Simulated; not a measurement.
**C$_{2}$H$_{7}$BOSi (SMILES B1CC[SiH2]O1): density, localisation and related maps**

```
atom    x (Å)    y (Å)    z (Å)
   C   0.6125   0.2231   0.0385
   C  -0.2819  -0.8460   0.7322
   B   1.1258  -0.3424  -1.3578
   O   0.9212  -1.6795  -1.5705
  Si   0.1273  -2.4302  -0.2315
   H   1.7084   0.3009  -2.2149
   H   0.1123   1.2103  -0.0570
   H   1.5272   0.4316   0.6424
   H  -0.1163  -0.9279   1.8250
   H  -1.3579  -0.6120   0.5916
   H  -1.0444  -3.2196  -0.7405
   H   1.0986  -3.3637   0.4358
```

Geometry: PBE-D3(BJ)/def2-SVP.

The calculation used isolated molecule in a Gaussian basis; Kohn-Sham density functional theory, functional PBE0.

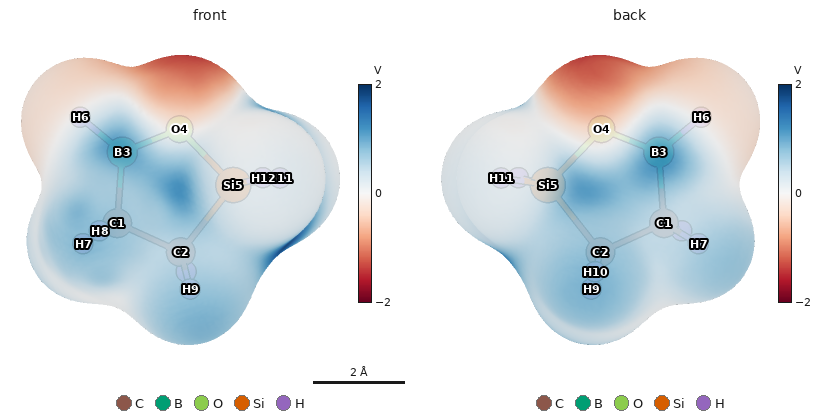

Figure 1. The molecular electrostatic potential painted on the density surface at 0.002 e/bohr³, seen from the front and from behind; red is negative and blue positive.

Question: Where is the surface potential most negative and most positive?

Answer: The most negative region (about −1.3 V) lies over O4, the most positive (about +1.6 V) over Si5. O4 is a likely acceptor of a hydrogen bond.

Question: What dipole moment does the calculation give?

Answer: Its dipole moment is 1.96 D.

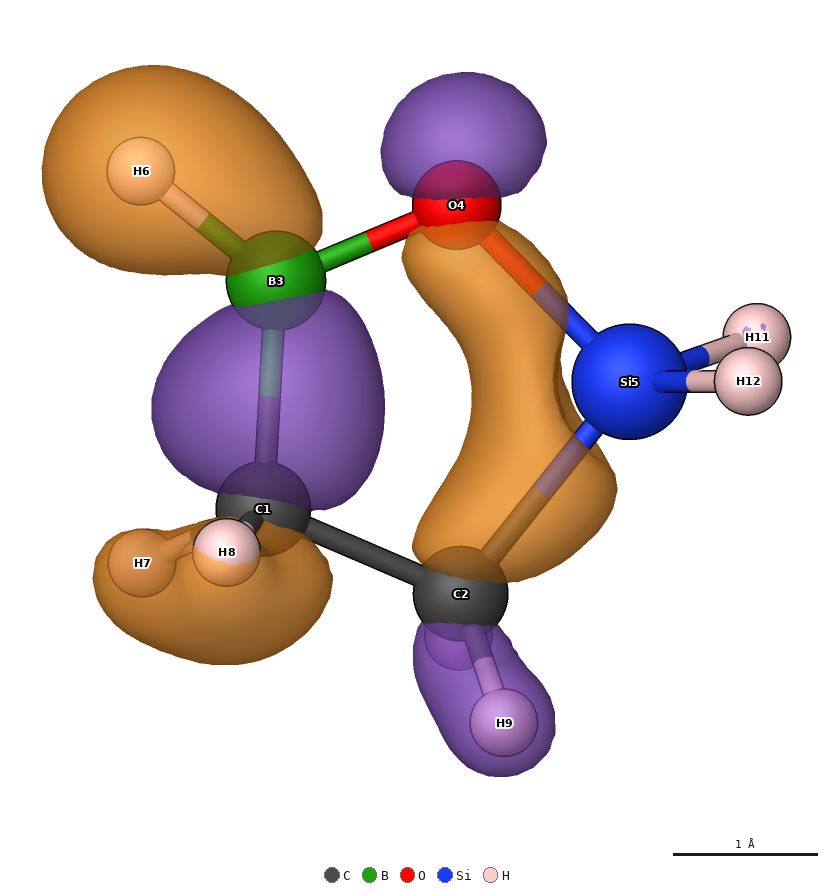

Figure 2. The HOMO at ±0.15 Å⁻³ᐟ² (orange and purple are the two phases), seen across its widest extent.

Question: Where does this orbital lie, and at what energy?

Answer: By Hirshfeld shares it lies mainly on C1 (about 25 %), B3 (about 20 %), H6 (about 15 %), O4 (about 10 %), Si5 (about 10 %) and C2 (about 10 %). Its energy is −8.22 eV.

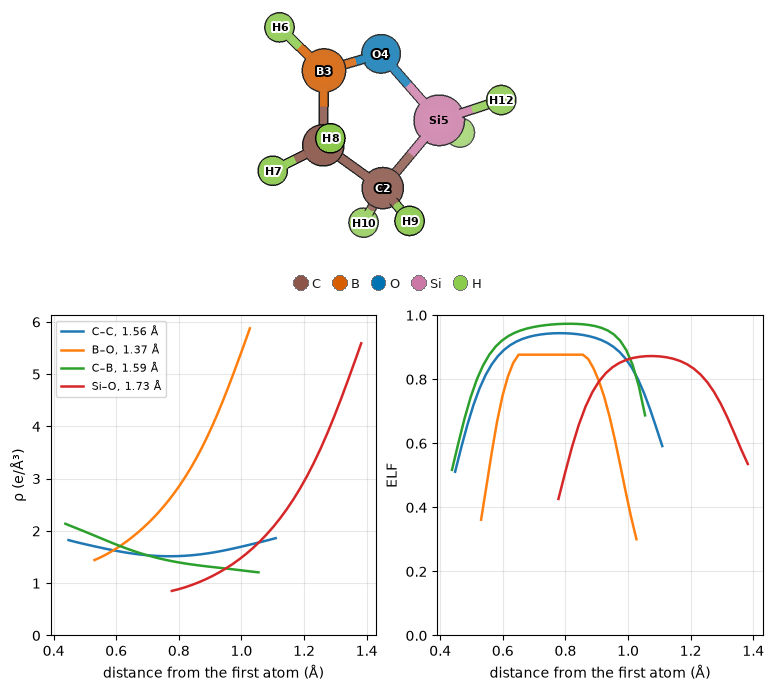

Figure 3. Total electron density and ELF along straight lines between neighbouring atoms. The curves leave out the atomic cores. The structure is drawn too.

Question: What kind of bonding do the profiles show?

Answer: C–C (1.56 Å): ρ is about 1.5 e/Å³ halfway; the ELF peaks at about 0.95 between the atoms: a covalent bond.
B–O (1.37 Å): ρ is about 2.1 e/Å³ halfway; the ELF peaks at about 0.90 between the atoms, as expected for a short, strongly polar bond.
C–B (1.59 Å): ρ is about 1.4 e/Å³ halfway; the ELF peaks at about 1 between the atoms (a shared electron pair).
Si–O (1.73 Å): ρ at the midpoint is about 1 e/Å³; the ELF peaks at about 0.85 between the atoms (a polar covalent bond).

Cost: the run behind this (12 atoms in its input) took 9.9 s on 2 threads of Intel Xeon at 2.7 GHz. Launch command: `dft run input.yaml --threads 2 --pin off --max-ram 4350MiB --events-out events.jsonl --progress --plain --runs-dir runs`. The host was shared, and the program was a development build.
